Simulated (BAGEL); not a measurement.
# BH2SF3 (SMILES FB(F)(F)<-S) at HF/6-31G(d) (density fitting with qzvpp-jkfit, spherical functions)

Aim: the vertical ionisation energy of BH2SF3 at HF/6-31G* (density fitting with qzvpp-jkfit, spherical functions), from 2 runs. 

The results are computed with BAGEL 1.2.2.

3 further runs of the same task are left out: 1 that didn't finish, 2 set aside as unsound or not needed.

### 1 Starting point

BH2SF3 has 7 atoms, charge 0, and is taken as a singlet. As SMILES, `FB(F)(F)<-S`. The shape is that of a GFN1-xTB optimisation.

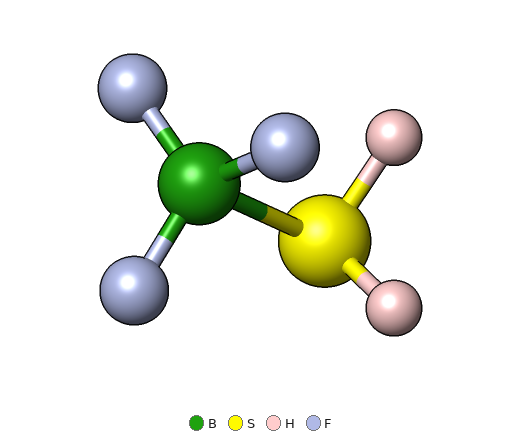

The structure, seen from a chosen angle (boron green, sulfur yellow, hydrogen pink, fluorine light blue).

### 2 A single-point energy at HF/6-31G(d) (density fitting with qzvpp-jkfit, spherical functions)

The input, job.json:

```json
{ "bagel" : [

{
  "title" : "molecule",
  "basis" : "6-31gs.json",
  "df_basis" : "qzvpp-jkfit",
  "angstrom" : "true",
  "geometry" : [
    { "atom" : "B", "xyz" : [    0.135430,   -0.230720,   -0.796670 ] },
    { "atom" : "S", "xyz" : [    0.136880,   -0.228920,    1.323770 ] },
    { "atom" : "H", "xyz" : [    0.508310,    1.035360,    1.364030 ] },
    { "atom" : "H", "xyz" : [   -1.149920,    0.054840,    1.366730 ] },
    { "atom" : "F", "xyz" : [    1.445120,   -0.207810,   -1.113810 ] },
    { "atom" : "F", "xyz" : [   -0.535730,    0.930590,   -1.032790 ] },
    { "atom" : "F", "xyz" : [   -0.540080,   -1.353340,   -1.111250 ] }
  ]
},
{
  "title" : "hf"
},
{
  "title" : "print",
  "file" : "orbitals.molden",
  "orbitals" : "true"
}

]}
```

The basis set 6-31G* is read from a file made from the Basis Set Exchange's data (not shown).

Run with:

```
BAGEL_NUM_THREADS=1 BAGEL job.json > job.out
```

Log:

```text
* using 1 threads per process

  ===============================================================
  ===============================================================

  *** Geometry ***

  { "atom" : "B", "xyz" : [      0.255926,     -0.435998,     -1.505488 ] },
  { "atom" : "S", "xyz" : [      0.258666,     -0.432596,      2.501563 ] },
  { "atom" : "H", "xyz" : [      0.960567,      1.956547,      2.577643 ] },
  { "atom" : "H", "xyz" : [     -2.173034,      0.103633,      2.582745 ] },
  { "atom" : "F", "xyz" : [      2.730881,     -0.392704,     -2.104796 ] },
  { "atom" : "F", "xyz" : [     -1.012383,      1.758560,     -1.951690 ] },
  { "atom" : "F", "xyz" : [     -1.020603,     -2.557442,     -2.099958 ] },

  Number of auxiliary basis functions:      470

  Since a DF basis is specified, we compute 2- and 3-index integrals:
    o Being stored without compression. Storage requirement is 0.023 GB

  Number of basis functions:       78
  Number of electrons      :       50

    * METHOD: MOLECULE                             0.20

  *** RHF ***

  === Nuclear Repulsion ===
   236.9476060041

      * DIIS with orbital gradients will be used.

  === RHF iteration (6-31gs.json) ===
      0       -721.56805578          0.02361796           0.07
      1       -721.75977920          0.01401973           0.06
      2       -721.83518984          0.00126524           0.06
      3       -721.83646921          0.00026277           0.06
      4       -721.83652568          0.00007308           0.06
      5       -721.83653205          0.00001278           0.06
      6       -721.83653223          0.00000306           0.06
      7       -721.83653224          0.00000090           0.07
      8       -721.83653224          0.00000035           0.06
      9       -721.83653224          0.00000009           0.06
     10       -721.83653224          0.00000002           0.06
     11       -721.83653224          0.00000001           0.06
    * SCF iteration converged.

    * Permanent dipole moment:
           (    0.256437,    -0.436097,    -1.623715) a.u.

    * METHOD: HF                                   0.91

    * METHOD: PRINT                                0.01

  ===============================================================
```

It took 1.3 s on 1 thread of Arm Neoverse V2, shared host; peak memory 0.11 GiB.

### 3 The doublet cation

The input, input.json:

```json
{ "bagel" : [

{
  "title" : "molecule",
  "basis" : "6-31gs.json",
  "df_basis" : "qzvpp-jkfit",
  "angstrom" : "true",
  "geometry" : [
    { "atom" : "B", "xyz" : [    0.135430,   -0.230720,   -0.796670 ] },
    { "atom" : "S", "xyz" : [    0.136880,   -0.228920,    1.323770 ] },
    { "atom" : "H", "xyz" : [    0.508310,    1.035360,    1.364030 ] },
    { "atom" : "H", "xyz" : [   -1.149920,    0.054840,    1.366730 ] },
    { "atom" : "F", "xyz" : [    1.445120,   -0.207810,   -1.113810 ] },
    { "atom" : "F", "xyz" : [   -0.535730,    0.930590,   -1.032790 ] },
    { "atom" : "F", "xyz" : [   -0.540080,   -1.353340,   -1.111250 ] }
  ]
},
{ "title" : "uhf", "charge" : 1, "nopen" : 1 },
{ "title" : "print", "file" : "orbitals.molden", "orbitals" : "true" }

]}
```

The basis set 6-31G* is read from a file made from the Basis Set Exchange's data (not shown).

Run with:

```
BAGEL_NUM_THREADS=1 BAGEL input.json > input.out
```

Log:

```text
* using 1 threads per process

  ===============================================================
  ===============================================================

  *** Geometry ***

  { "atom" : "B", "xyz" : [      0.255926,     -0.435998,     -1.505488 ] },
  { "atom" : "S", "xyz" : [      0.258666,     -0.432596,      2.501563 ] },
  { "atom" : "H", "xyz" : [      0.960567,      1.956547,      2.577643 ] },
  { "atom" : "H", "xyz" : [     -2.173034,      0.103633,      2.582745 ] },
  { "atom" : "F", "xyz" : [      2.730881,     -0.392704,     -2.104796 ] },
  { "atom" : "F", "xyz" : [     -1.012383,      1.758560,     -1.951690 ] },
  { "atom" : "F", "xyz" : [     -1.020603,     -2.557442,     -2.099958 ] },

  Number of auxiliary basis functions:      470

  Since a DF basis is specified, we compute 2- and 3-index integrals:
    o Being stored without compression. Storage requirement is 0.023 GB

  Number of basis functions:       78
  Number of electrons      :       50

    * METHOD: MOLECULE                             0.20

  *** Open-shell HF ***

  === Nuclear Repulsion ===
   236.9476060041

      * DIIS with orbital gradients will be used.

  === UHF iteration (6-31gs.json) ===
      0       -721.07306891          0.05094266           0.13
      1       -721.30385074          0.03299938           0.13
      2       -721.37268849          0.02032636           0.13
      3       -721.41203817          0.00111356           0.13
      4       -721.41299990          0.00050878           0.12
      5       -721.41327154          0.00034339           0.12
      6       -721.41348719          0.00024818           0.12
      7       -721.41362288          0.00013812           0.12
      8       -721.41368310          0.00005477           0.13
      9       -721.41369103          0.00002342           0.13
     10       -721.41369188          0.00000960           0.13
     11       -721.41369208          0.00000349           0.12
     12       -721.41369212          0.00000118           0.12
     13       -721.41369213          0.00000071           0.13
     14       -721.41369213          0.00000047           0.13
     15       -721.41369214          0.00000031           0.13
     16       -721.41369214          0.00000018           0.13
     17       -721.41369214          0.00000011           0.13
     18       -721.41369214          0.00000005           0.13
     19       -721.41369214          0.00000003           0.13
     20       -721.41369214          0.00000001           0.13
     21       -721.41369214          0.00000001           0.13
    * SCF iteration converged.

    * S^2 (UHF) is 0.7672

    * Permanent dipole moment:
           (    0.334775,    -0.572477,    -3.588174) a.u.

    * METHOD: UHF                                  2.91

    * METHOD: PRINT                                0.01

  ===============================================================
```

It took 3.3 s on 1 thread of Arm Neoverse V2, shared host; peak memory 0.11 GiB.

### 4 Summary of results

Level: HF/6-31G* (density fitting with qzvpp-jkfit, spherical functions).

```
                                          quantity          value
                      singlet BH2SF3: total energy  -721.83653 Eh
                     singlet BH2SF3: dipole moment         4.32 D
                       singlet BH2SF3: HOMO energy      -12.75 eV
                       singlet BH2SF3: LUMO energy        3.47 eV
                     singlet BH2SF3: HOMO–LUMO gap       16.22 eV
                      doublet cation: total energy  -721.41369 Eh
                              doublet cation: ⟨S²⟩          0.767
vertical ionisation energy (to the doublet cation)      11.506 eV
```

The vertical ionisation energy comes to 11.51 eV (265 kcal/mol). The negative HOMO energy of the first species, 12.75 eV, lies 1.25 eV above that difference.
